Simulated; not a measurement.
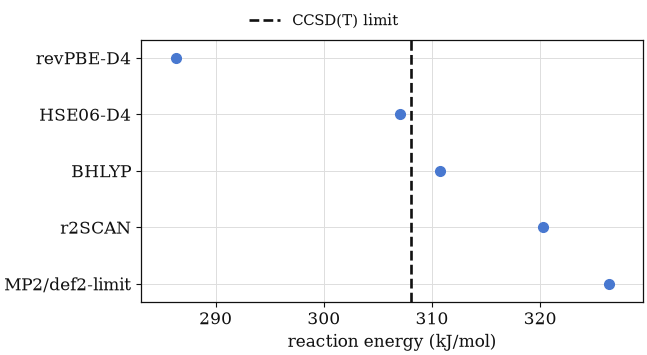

Electronic reaction energy of CH₈O₂Si₂ (CO[SiH2]O[SiH3]) → CH₄O (CO) + Si₂H₄O ([SiH]O[SiH3]) [singlet] (SMILES in brackets) at several levels (functionals in def2-TZVPP unless a basis is named), isolated molecules at PBE0-D4 triple-zeta geometries, minima by their frequencies, no zero-point or thermal terms. The line is frozen-core CCSD(T) at the basis limit (MP2 extrapolated from triple and quadruple zeta, plus CCSD(T) less MP2 in a smaller set). No dispersion term is added to BHLYP and r2SCAN. The limit lies 5.5 kJ/mol from CCSD(T)/def2-TZVPP, so the line itself is uncertain by a part of that.

### What range do the values span, the line included?

From 286.3 kJ/mol (revPBE-D4) to 326.3 kJ/mol (MP2/def2-limit).

### Give the values.

| level | kJ/mol | less CCSD(T) limit |
| --- | --- | --- |
| revPBE-D4 | 286.3 | −21.7 |
| HSE06-D4 | 307.1 | −1.0 |
| BHLYP | 310.7 | 2.7 |
| r2SCAN | 320.3 | 12.2 |
| MP2/def2-limit | 326.3 | 18.3 |
| CCSD(T) limit | 308.0 | 0.0 |

Caveats: one conformer of each flexible molecule.
